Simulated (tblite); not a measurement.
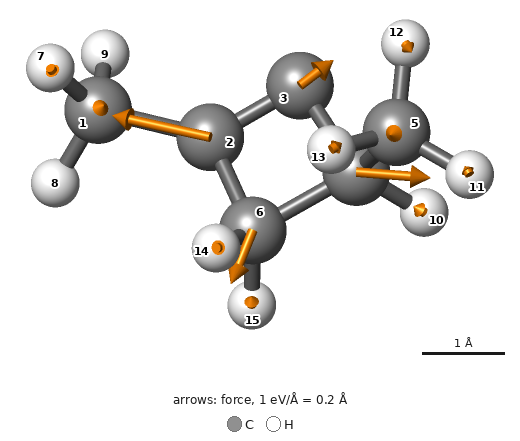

Starting geometry of C₆H₉ (multiplicity 2) with the computed forces as orange arrows. Style: ball-and-stick. Shown at a tilt.

All numbers below come from tblite 0.8.0, GFN2-xTB geometry optimisation, gas phase. 

What follows when this structure is relaxed?

It isn't relaxed: the largest force vector, on a C atom, is 6.66 eV/Å. The final displacements have little in common with the starting forces (cosine between the two patterns 0.13). The largest move after the best rigid fit is that of an H atom, 0.90 Å. By element the largest moves are H 0.90 Å, C 0.14 Å. Near-neighbour distances that change, for instance: C–C 1.468 → 1.555 Å, C–C 1.442 → 1.527 Å, C–C 1.528 → 1.477 Å, C–C 1.276 → 1.324 Å. Bond angles that change, for instance: C–C–C 131.9° → 139.0°, C–C–C 92.1° → 98.0°, H–C–H 114.4° → 108.6°. Among other motions, torsion angles change about C–C by about 45°, C–C by about 30°. Over 99 geometry steps the energy falls by 0.741 eV.

Run time: the GFN2-xTB geometry optimisation behind this (15 atoms in its input) took 0.36 s on one thread of Arm Neoverse V2, with a peak memory of 0.18 GiB. The host was shared with other jobs.
